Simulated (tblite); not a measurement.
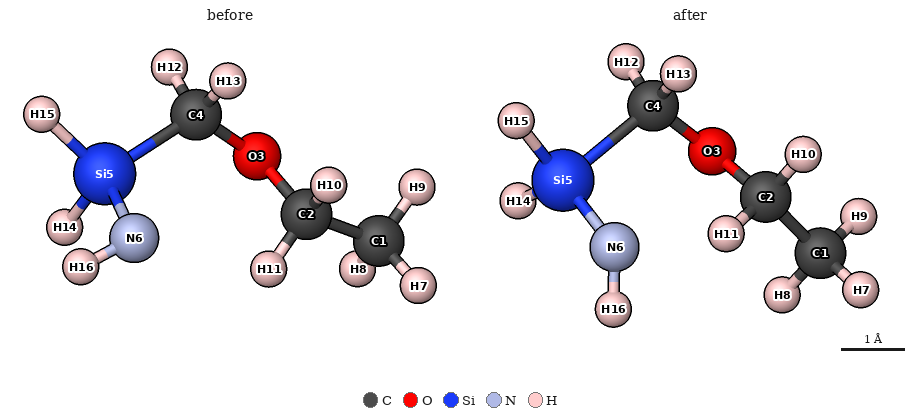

The structure of C3H10NOSi (multiplicity 2) before (left) and after (right) a relaxation, at one scale.

A ball-and-stick model, seen at a tilt.

These are results of GFN2-xTB geometry optimisation, gas phase in tblite, not measurements. 

Q: Summarise the run.

A: After 114 geometry steps the energy has fallen by 0.858 eV. H16 moves most after the best rigid fit: 1.65 Å. Largest moves by element: H 1.65 Å, N 0.61 Å, C 0.40 Å, O 0.16 Å, Si 0.13 Å. Near-neighbour distances that change, for instance: Si5–N6 1.774 → 1.656 Å, C4–Si5 1.883 → 1.988 Å, O3–C4 1.440 → 1.376 Å, C2–O3 1.444 → 1.402 Å. Among the angles between lasting bonds that change: Si5–N6–H16 105.7° → 123.7°, N6–Si5–H14 107.8° → 125.6°, O3–C4–Si5 120.5° → 110.0°. Among other motions, groups turn about Si5–N6 by about 60°. The run took 0.56 s on 1 thread of Arm Neoverse V2 (shared host).
